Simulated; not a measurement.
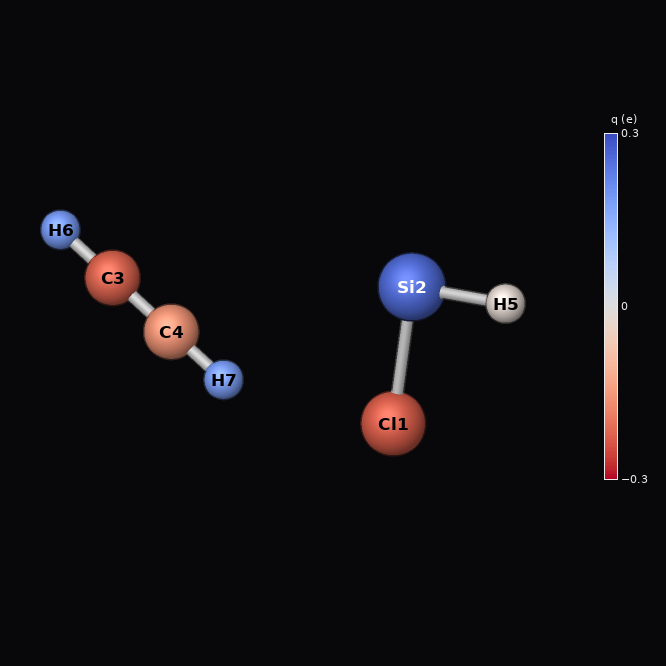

Atoms are coloured by their Mulliken charges. Computed geometry: PBE0-D4/def2-TZVP optimisation. No frequency run is at hand to confirm it as a minimum. Level of theory: RKS PBE0-D4/def2-TZVP.

List the Mulliken charges.

```tsv
atom	value (e)
Cl1	−0.22
Si2	0.25
C3	−0.22
C4	−0.15
H5	−0.02
H6	0.18
H7	0.18
```

Mulliken values depend strongly on the basis set and can even reverse the polarity of a bond.

The PBE0-D4/def2-TZVP run behind this (7 atoms in its input) needed 2.4 min on 2 threads of AMD EPYC 7B13. The host was shared with other jobs. The program was a development build.
